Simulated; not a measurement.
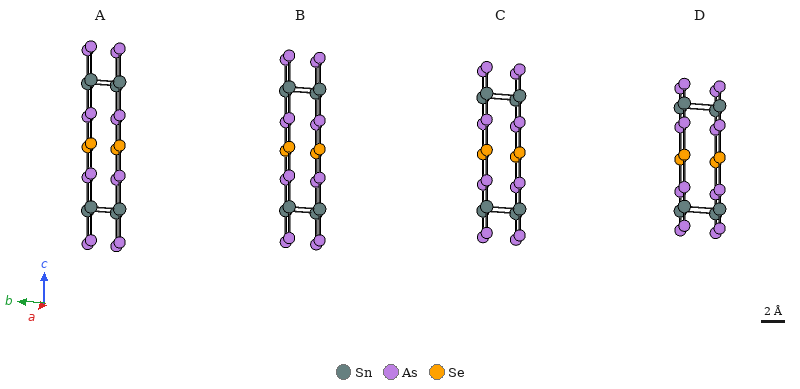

4 geometries from one relaxation of a crystal of SnAs2Se (a generated structure, set up in P6/mmm) (coarse preliminary run), in shuffled order. A ball-and-stick model of the cell of the calculation, seen from a free direction.

These are results of an electronic-structure code, DFT PBE, scalar-relativistic, plane waves, PAW, not measurements. (plane-wave cutoff 420 eV; k-point mesh 6 × 6 × 2; occupations gaussian; smearing width 0.1 eV; no spin polarisation; cell and atoms relaxed; force threshold 0.04 eV/Å; at most 70 steps)

Put them in the order of the run, from the start to the converged end.

Answer. D, C, B, A. They are steps 0, 3, 5, 13, at +5909 meV per atom, +591 meV per atom, +77.9 meV per atom relative to the last. Over 10 accepted moves (13 points after the start) the energy falls by 5909 meV per atom. The largest force component goes from 47 to 0.036 eV/Å. Pressure: 72.58 GPa at the start and 0.04 GPa at the end. The line search rejected the trial step at point 9 of the run. The SCF was repeated twice at an unchanged geometry on a basis and grid sized afresh for the cell, which shifted the energy by 5.7 meV per atom at most. The largest moves relative to the cell, 0.84 Å, are those of As atoms. Sn and Se stay in place. Cell: a = b 3.776 → 3.072 Å (−18.7 %), c 9.064 → 11.160 Å (+23.1 %). Volume −18.5 %. Near-neighbour distances that change, for instance: As–Sn 1.698 → 2.927 Å, Se–Se 3.776 → 3.072 Å, As–As 3.776 → 3.072 Å, As–Se 2.834 → 2.653 Å. The space group stays P6/mmm (No. 191). The run took 17 s on 1 thread of AMD EPYC 9R45 96-Core Processor (Zen 5) (shared host), peak memory 0.48 GiB.
